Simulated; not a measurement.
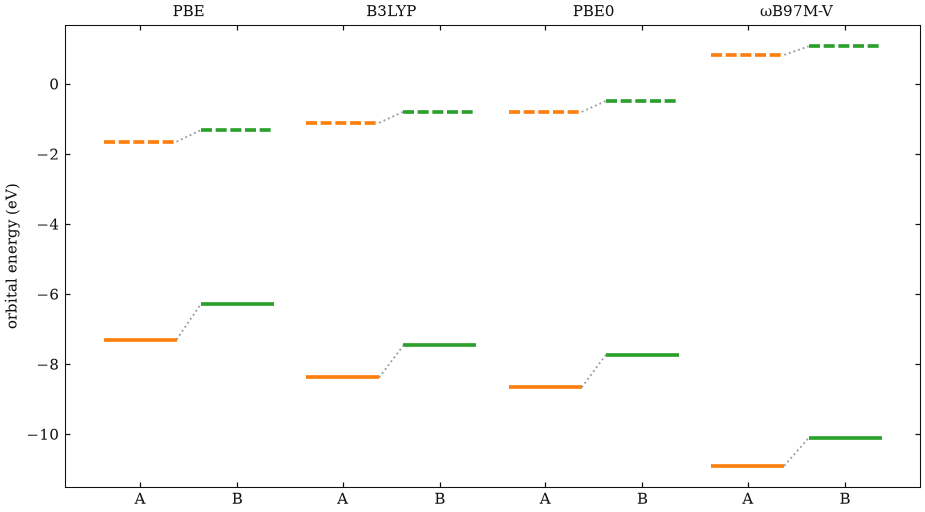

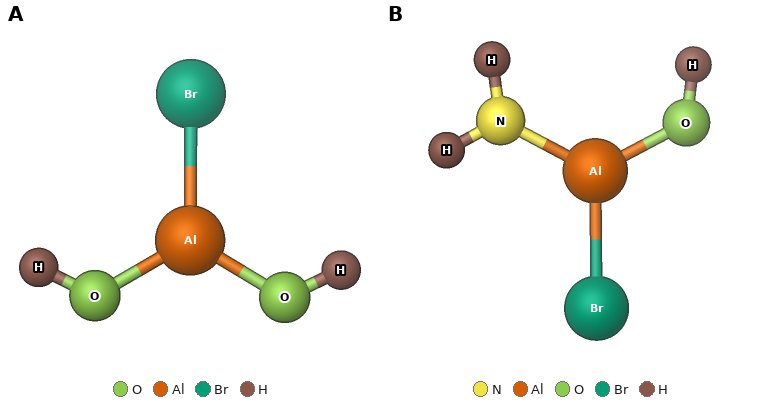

One change: A, AlH₂O₂Br (SMILES [OH][Al]([OH])[Br]), becomes B, AlNH₃OBr (SMILES [NH2][Al]([OH])[Br]). OH on Al is replaced by NH₂. HOMO (solid) and LUMO (dashed) computed in def2-TZVPP at PBE0-D4/def2-TZVP geometries, both minima by their frequencies, gas phase. Empty levels above zero depend strongly on the basis.

Question: What does the change do to HOMO and LUMO?

Answer: PBE: the HOMO rises by 1.02 eV, the LUMO rises by 0.33 eV, and the separation goes from 5.65 to 4.96 eV. B3LYP: the HOMO rises by 0.91 eV, the LUMO rises by 0.32 eV, and the separation goes from 7.27 to 6.67 eV. PBE0: the HOMO rises by 0.94 eV, the LUMO rises by 0.31 eV, and the separation goes from 7.87 to 7.24 eV. ωB97M-V: the HOMO rises by 0.79 eV, the LUMO rises by 0.24 eV, and the separation goes from 11.73 to 11.18 eV.

Question: Do the functionals agree on the effect?

Answer: They agree on the direction for both levels; the HOMO shift lies between 0.79 and 1.02 eV and the LUMO shift between 0.24 and 0.33 eV, while the separations themselves differ by up to 6.2 eV between functionals.
